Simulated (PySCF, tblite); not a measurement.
# C4H5BrF4Si: geometry, infrared bands and NMR shifts

Wanted: the infrared bands and NMR shifts of C4H5BrF4Si (`C=C(C)[Si@@](F)(Br)C(F)(F)F`), by calculation.

The runs use tblite 0.8.0 and PySCF 2.14.0, with density-fitted response routines of our own; the level of theory stands in each step. All values are computed, except where a source is named. Atoms count from 0, in the outputs and in this text.

## (1) Starting geometry

15 atoms, charge 0, multiplicity 1; geometry from: force field or distance geometry start.

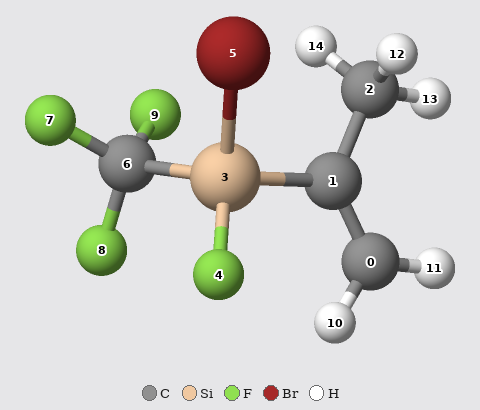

As it starts; carbon grey, silicon light orange, fluorine green, bromine red, hydrogen white, atoms numbered.

## (2) Relaxing the molecule with GFN2-xTB

Job settings and geometry (Å):

```
{"job": {"kind": "relax", "xc": "GFN2-xTB", "basis": "xTB"}, "charge": 0, "multiplicity": 1}
C     -1.398400     0.920900    -1.098600
C     -0.858300     0.199600    -0.145900
C     -1.446300    -1.054600     0.410400
Si     0.762500     0.734100     0.590400
F      0.949900     2.377800     0.344300
Br     0.717600     0.299800     2.807300
C      2.080300    -0.279000    -0.237200
F      3.215600    -0.468400     0.526500
F      2.439700     0.351800    -1.404200
F      1.583100    -1.527200    -0.600300
H     -0.842900     1.819600    -1.395800
H     -2.358000     0.662500    -1.568300
H     -1.774000    -0.808800     1.462200
H     -2.363000    -1.363900    -0.166000
H     -0.712300    -1.856400     0.453400
```

Command:

```sh
> OMP_NUM_THREADS=1 python probes_run.py task.json out
```

This one command runs all jobs of the session in turn.

Standard output:

```text
step      E/eV     max force
  0    -977.00665    2.957
  1    -977.28835    1.060
  2    -977.36127    1.061
  3    -977.40341    0.545
  4    -977.42650    0.364
  5    -977.43727    0.381
  6    -977.46003    0.469
  7    -977.47394    0.333
  8    -977.48361    0.181
  9    -977.48858    0.149
 10    -977.49336    0.166
 11    -977.49849    0.245
 12    -977.50378    0.229
 13    -977.50766    0.144
 14    -977.51014    0.105
 15    -977.51205    0.102
 16    -977.51370    0.118
 17    -977.51492    0.090
 18    -977.51582    0.082
 19    -977.51666    0.069
 20    -977.51753    0.079
 21    -977.51819    0.060
 22    -977.51853    0.039
 23    -977.51875    0.035
 24    -977.51901    0.045
 25    -977.51935    0.056
 26    -977.51975    0.060
 27    -977.52018    0.056
 28    -977.52071    0.095
 29    -977.52139    0.124
 30    -977.52216    0.110
 31    -977.52281    0.056
 32    -977.52328    0.055
 33    -977.52373    0.064
 34    -977.52432    0.091
 35    -977.52495    0.078
 36    -977.52548    0.048
 37    -977.52594    0.058
 38    -977.52641    0.069
 39    -977.52688    0.072
 40    -977.52726    0.045
 41    -977.52750    0.034
 42    -977.52766    0.033
 43    -977.52782    0.046
 44    -977.52799    0.042
 45    -977.52812    0.023
 46    -977.52819    0.019
 47    -977.52826    0.021
 48    -977.52835    0.033
 49    -977.52850    0.040
 50    -977.52868    0.036
 51    -977.52885    0.031
 52    -977.52899    0.031
 53    -977.52914    0.029
 54    -977.52933    0.031
 55    -977.52954    0.031
 56    -977.52973    0.043
 57    -977.52991    0.042
 58    -977.53010    0.031
 59    -977.53034    0.039
 60    -977.53064    0.033
 61    -977.53090    0.048
 62    -977.53116    0.051
 63    -977.53141    0.039
 64    -977.53167    0.028
 65    -977.53184    0.031
 66    -977.53202    0.035
 67    -977.53220    0.037
 68    -977.53239    0.038
 69    -977.53254    0.031
 70    -977.53266    0.026
 71    -977.53279    0.036
 72    -977.53297    0.043
 73    -977.53320    0.032
 74    -977.53341    0.029
 75    -977.53352    0.028
 76    -977.53362    0.029
 77    -977.53372    0.025
 78    -977.53383    0.022
 79    -977.53390    0.026
 80    -977.53403    0.038
 81    -977.53424    0.046
 82    -977.53453    0.045
 83    -977.53478    0.040
 84    -977.53492    0.025
 85    -977.53500    0.018
 86    -977.53506    0.017
 87    -977.53513    0.019
 88    -977.53522    0.022
 89    -977.53526    0.029
 90    -977.53535    0.020
 91    -977.53539    0.019
 92    -977.53551    0.027
 93    -977.53556    0.025
 94    -977.53572    0.037
 95    -977.53586    0.040
 96    -977.53601    0.034
 97    -977.53613    0.021
 98    -977.53622    0.021
 99    -977.53628    0.028
100    -977.53633    0.020
101    -977.53638    0.018
102    -977.53648    0.018
103    -977.53653    0.020
104    -977.53658    0.014
105    -977.53662    0.019
106    -977.53667    0.024
107    -977.53676    0.032
108    -977.53690    0.042
109    -977.53710    0.044
110    -977.53733    0.025
111    -977.53747    0.022
112    -977.53755    0.022
113    -977.53757    0.034
114    -977.53766    0.020
115    -977.53770    0.021
116    -977.53777    0.022
117    -977.53782    0.021
118    -977.53792    0.023
119    -977.53799    0.024
120    -977.53804    0.021
121    -977.53807    0.017
122    -977.53808    0.010
123    -977.53809    0.008
```

Step by step: (not every step is listed)

```csv
step,energy from step 0 (eV),largest force (eV/Å)
0,0.0000,2.9572
1,-0.2817,1.0596
2,-0.3546,1.0607
3,-0.3968,0.5452
4,-0.4198,0.3642
5,-0.4306,0.3812
6,-0.4534,0.4694
7,-0.4673,0.3334
8,-0.4770,0.1811
19,-0.5100,0.0686
30,-0.5155,0.1102
41,-0.5208,0.0338
52,-0.5223,0.0305
63,-0.5248,0.0391
74,-0.5268,0.0289
85,-0.5283,0.0180
96,-0.5294,0.0335
107,-0.5301,0.0320
118,-0.5313,0.0230
119,-0.5313,0.0238
120,-0.5314,0.0213
121,-0.5314,0.0168
122,-0.5314,0.0102
123,-0.5314,0.0081
```

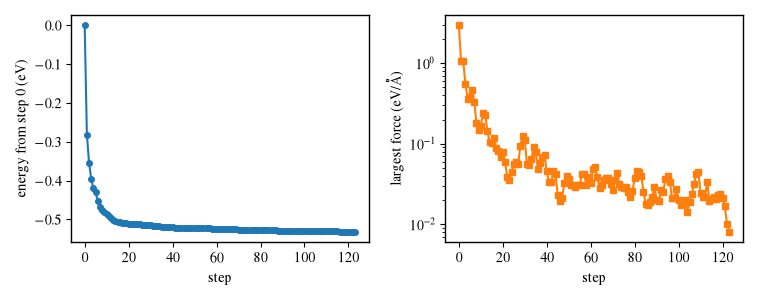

Energy and largest force along the relaxation.

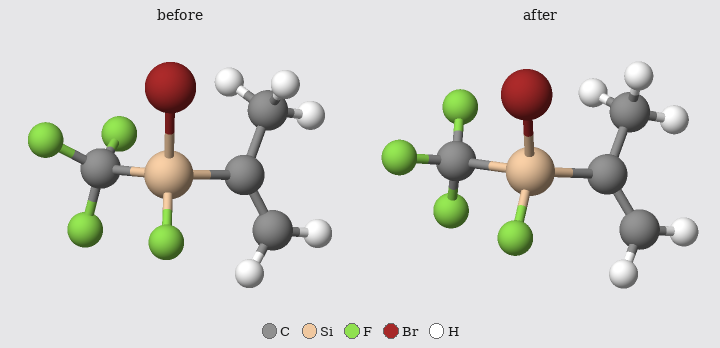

Before and after, at one scale.

Close pairs (by a distance rule), those that changed most:

```csv
bond,before (Å),after (Å),change (Å)
Si3–C6,1.857,1.943,+0.086
Si3–Br5,2.259,2.187,-0.073
Si3–F4,1.673,1.602,-0.071
C6–F9,1.392,1.349,-0.043
C6–F7,1.381,1.342,-0.039
C2–H13,1.126,1.087,-0.039
C2–H12,1.129,1.090,-0.039
C6–F8,1.374,1.345,-0.029
```

The final coordinates are the input of the step that follows.

## (3) Infrared spectrum with GFN2-xTB

Job settings and geometry (Å):

```
{"job": {"kind": "ir", "xc": "GFN2-xTB", "basis": "xTB"}, "charge": 0, "multiplicity": 1}
C     -1.534067     1.059638    -0.997419
C     -0.920290     0.243479    -0.145694
C     -1.496952    -1.082991     0.254665
Si     0.724573     0.722200     0.617075
F      1.157691     2.222530     0.260268
Br     0.811593     0.535601     2.793955
C      2.164974    -0.343517    -0.134699
F      3.370142    -0.064671     0.385355
F      2.267704    -0.163337    -1.463889
F      1.968350    -1.665665     0.047055
H     -1.123184     2.014347    -1.278379
H     -2.478806     0.794748    -1.444299
H     -1.670990    -1.113179     1.330259
H     -2.438735    -1.261147    -0.257747
H     -0.806418    -1.890046     0.011583
```

Standard output:

```text
mode    cm-1     km/mol
  1      18.7      0.23
  2      31.0      0.10
  3      65.0      1.71
  4      76.9      2.53
  5      89.4      7.09
  6     147.9     10.55
  7     154.1      1.63
  8     159.1     19.58
  9     226.2      7.27
 10     237.0     10.92
 11     273.7     11.94
 12     332.8     14.19
 13     384.3      7.25
 14     437.3     67.71
 15     462.3     11.77
 16     465.3      4.87
 17     510.8    165.24
 18     658.2     15.27
 19     675.6     21.04
 20     690.6     71.83
 21     852.3    188.14
 22     923.3     29.55
 23     961.5     13.19
 24    1017.3     45.67
 25    1026.1    196.84
 26    1039.2    131.99
 27    1046.1     67.25
 28    1142.5     86.63
 29    1217.4      1.59
 30    1401.7      8.44
 31    1414.5      5.77
 32    1471.7     13.25
 33    1475.8     10.71
 34    1665.3      9.76
 35    3004.0     13.63
 36    3018.5     12.47
 37    3048.5     16.31
 38    3095.3      9.46
 39    3127.0     16.74
```

The strongest bands and the atoms that carry them (share of the mass-weighted mode):

```csv
cm⁻¹,km/mol,atoms
437,67.7,"Si3 30 %, C1 16 %"
511,165.2,"Si3 59 %, C1 11 %"
691,71.8,"Si3 37 %, C1 12 %"
852,188.1,"F4 52 %, Si3 45 %"
1026,196.8,"C6 62 %, F9 16 %"
1039,132.0,"C6 50 %, F7 11 %"
1046,67.2,"C6 22 %, H14 21 %, H12 20 %, C2 13 %"
1142,86.6,"C6 71 %, F7 10 %"
```

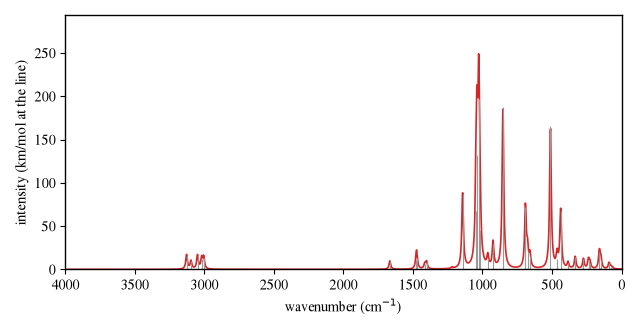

The infrared spectrum from these modes, unscaled. Lines are broadened to a width of 14 cm⁻¹ (Lorentzian).

## (4) Nuclear shieldings: PBE0/pcSseg-1

Settings changed since step 3:

```diff
@@ -1,2 +1,2 @@
-{"job": {"kind": "ir", "xc": "GFN2-xTB", "basis": "xTB"}, "charge": 0, "multiplicity": 1}
+{"job": {"kind": "nmr", "xc": "PBE0", "basis": "pcSseg-1"}, "charge": 0, "multiplicity": 1}
 C     -1.534067     1.059638    -0.997419
```

Method: GIAO PBE0/pcSseg-1 NMR shielding, non-relativistic, gas phase.

Standard output:

```text
coarse grid: 68024 points
cycle   1  E = -3417.0557440938  dE =  1.572e-01  |g| = 1.227e+00  |ddm| = 3.704e+00
cycle   2  E = -3416.8165939854  dE =  2.392e-01  |g| = 1.662e+00  |ddm| = 1.546e+00
cycle   3  E = -3417.2429321113  dE = -4.263e-01  |g| = 2.114e-01  |ddm| = 1.047e+00
cycle   4  E = -3417.2480129890  dE = -5.081e-03  |g| = 8.341e-02  |ddm| = 1.736e-01
cycle   5  E = -3417.2492308968  dE = -1.218e-03  |g| = 2.843e-02  |ddm| = 7.961e-02
cycle   6  E = -3417.2494072612  dE = -1.764e-04  |g| = 5.722e-03  |ddm| = 2.335e-02
cycle   7  E = -3417.2494147527  dE = -7.491e-06  |g| = 1.679e-03  |ddm| = 6.191e-03
final grid: 143112 points
cycle   8  E = -3417.2494396388  dE =  5.709e-07  |g| = 2.467e-03  |ddm| = 3.299e-03
cycle   9  E = -3417.2494379891  dE =  1.650e-06  |g| = 3.754e-03  |ddm| = 4.388e-03
cycle  10  E = -3417.2494408091  dE = -2.820e-06  |g| = 3.114e-04  |ddm| = 2.730e-03
cycle  11  E = -3417.2494408337  dE = -2.452e-08  |g| = 4.809e-05  |ddm| = 2.805e-04
cycle  12  E = -3417.2494408340  dE = -3.683e-10  |g| = 9.738e-06  |ddm| = 3.702e-05
converged SCF energy = -3417.2494408340

GIAO shielding tensors (ppm)
atom      isotropic    diamagn.    paramagn.     s11        s22        s33       span
  0 C       44.533     252.571    -208.038    -74.924     53.251    155.272    230.196
  1 C       41.397     265.930    -224.533    -66.999     31.071    160.118    227.118
  2 C      162.385     246.987     -84.603    150.272    151.249    185.633     35.362
  3 Si     353.503     877.636    -524.134    291.443    379.692    389.373     97.930
  4 F      338.857     468.185    -129.328    304.631    331.636    380.303     75.672
  5 Br    2586.345    3125.491    -539.146   2292.617   2577.698   2888.719    596.102
  6 C       52.148     251.498    -199.350     50.516     52.407     53.522      3.006
  7 F      251.239     469.886    -218.647    158.628    259.013    336.075    177.447
  8 F      252.177     474.541    -222.363    154.644    262.839    339.049    184.405
  9 F      252.166     475.620    -223.454    159.122    260.985    336.391    177.269
 10 H       25.552      30.912      -5.360     21.542     23.782     31.332      9.791
 11 H       25.248      30.558      -5.310     21.754     24.683     29.306      7.552
 12 H       29.493      29.314       0.178     24.187     30.568     33.722      9.535
 13 H       29.764      29.999      -0.235     25.770     27.738     35.784     10.014
 14 H       29.548      30.401      -0.853     24.722     29.801     34.121      9.399
```

Wall time 2.1 min (1 thread of Intel Xeon at 2.50GHz, shared host); peak memory 1 GiB.

Shifts follow as δ = σ(reference) − σ, with reference shieldings (ppm) from runs at the same level and on the same kind of geometry: 1H TMS 31.72, 13C TMS 186.9, 29Si TMS 349.2, 19F CFCl3 170.9, 79Br HBr 2622. The references are single molecules in the gas phase, so shifts against H2O, NH3, PH3, H3PO4 or CFCl3 are not on the usual liquid scales and can be off by tens of ppm. Atoms listed in one row are averaged.

```csv
atoms,environment,σ (ppm),δ (ppm),δ scaled to CDCl3
C1,fully substituted alkene carbon,41.4,145.5,140.1
C0,terminal =CH2 carbon,44.5,142.4,137.1
C6,CF3 carbon,52.1,134.8,129.6
C2,allylic methyl carbon,162.4,24.5,22.0
H11,hydrogen on a terminal =CH2 carbon,25.25,6.47,6.20
H10,hydrogen on a terminal =CH2 carbon,25.55,6.17,5.92
"H12, H13, H14",hydrogen on an allylic methyl carbon,29.60,2.12,2.10
Si3,"silicon bonded to 2 C, Br, F",353.5,-4.3,–
"F7, F8, F9",fluorine of a CF3 group,251.9,-80.9,–
F4,fluorine bonded to Si,338.9,-167.9,–
Br5,bromine bonded to Si,2586,36,–
```

The scaled column applies a straight-line fit of computed shieldings to shifts measured in CDCl3, with any fitted terms for Cl, Br or S neighbours, and one for carbons that bear F (root-mean-square error 0.16 ppm for H, 1.9 ppm for C).

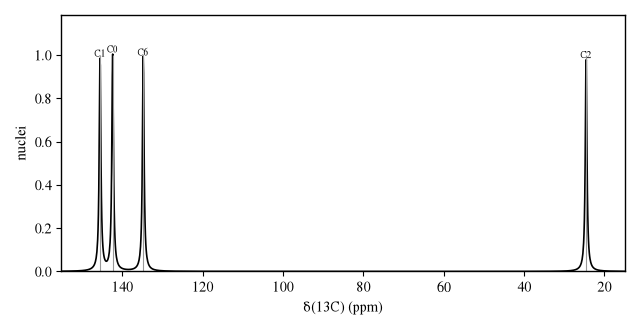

13C lines at the computed shifts, without couplings. Lines are broadened to a width of 0.48 ppm (Lorentzian).

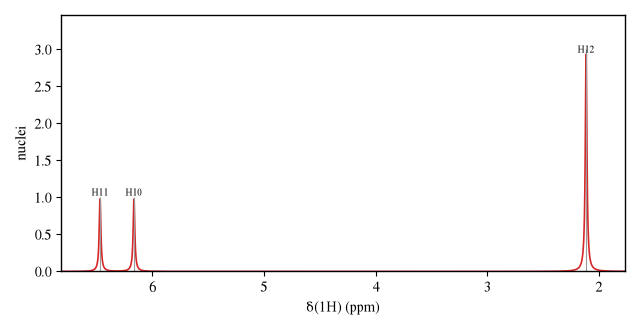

1H lines at the computed shifts, without couplings. Lines are broadened to a width of 0.02 ppm (Lorentzian).

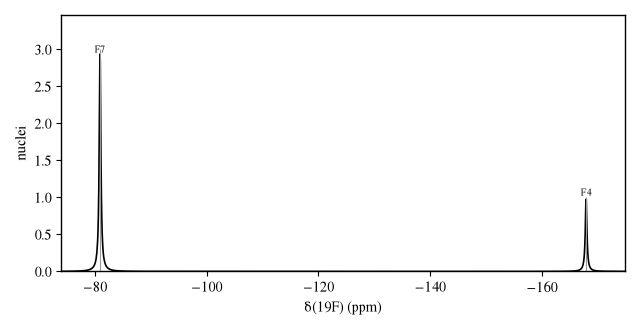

19F lines at the computed shifts, without couplings. Lines are broadened to a width of 0.35 ppm (Lorentzian).

The run also stored atomic charges by several schemes (e):

```csv
atoms,Mulliken,IAO,Hirshfeld,ESP fit
C0,-0.06,-0.27,-0.07,-0.42
C1,-0.66,-0.28,-0.08,0.27
C2,-0.18,-0.42,-0.12,-0.58
Si3,1.26,1.22,0.40,0.03
F4,-0.39,-0.51,-0.18,-0.14
Br5,-0.33,-0.21,-0.06,-0.01
C6,0.52,0.53,0.16,0.44
"F7, F8, F9",-0.27,-0.28,-0.10,-0.16
```

ESP fit charges:

C0 -0.42; C1 0.27; C2 -0.58; Si3 0.03; F4 -0.14; Br5 -0.01; C6 0.44; F7 -0.15; F8 -0.15; F9 -0.18; H10 0.20; H11 0.18; H12 0.16; H13 0.18; H14 0.18

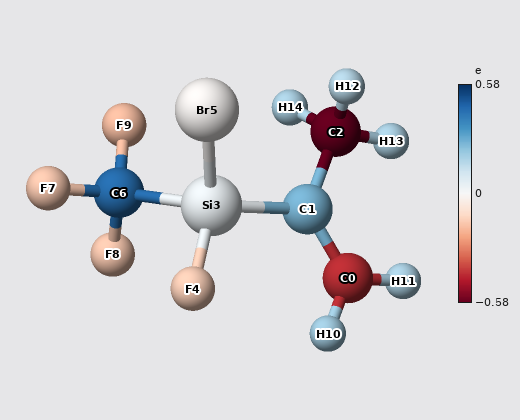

ESP fit charges, as colours on the atoms.

Mayer bond orders: C0–C1 1.96, C1–C2 1.04, C1–Si3 0.87, Si3–F4 0.98, Si3–Br5 0.97, Si3–C6 0.78, C6–F7 0.98, C6–F8 0.96, C6–F9 0.95.

## (5) What came out

```
                                                                 quantity                          value
                                strongest single infrared mode (GFN2-xTB)          1026 cm⁻¹, 197 km/mol
                                             zero-point energy (GFN2-xTB)                  54.4 kcal/mol
                                   13C shifts against TMS (PBE0/pcSseg-1)  145.5, 142.4, 134.8, 24.5 ppm
   1H shifts against TMS (PBE0/pcSseg-1, means over atoms taken as alike)           6.47, 6.17, 2.12 ppm
                                  29Si shifts against TMS (PBE0/pcSseg-1)                       -4.3 ppm
19F shifts against CFCl3 (PBE0/pcSseg-1, means over atoms taken as alike)              -80.9, -167.9 ppm
                                  79Br shifts against HBr (PBE0/pcSseg-1)                         36 ppm
```

What this shows: Relaxing lowered the energy by 0.531 eV in 123 steps; the close pair that moved most is Si3–C6, from 1.857 to 1.943 Å. All 39 modes are real, so the xTB geometry is a minimum. The strongest single mode, at 1026 cm⁻¹, moves mainly C6. Unscaled tight-binding wavenumbers are off by several per cent, some by more. Its intensities can rank the bands wrongly. The most deshielded carbon is C1 (fully substituted alkene carbon), at 145.5 ppm: as expected for a trigonal carbon in a double bond. At PBE0/pcSseg-1: Shielding is most anisotropic at Br5 (span 596 ppm, paramagnetic term -539 ppm). Spin-orbit coupling is left out, which matters for shieldings and couplings at and beside the heavy atoms.
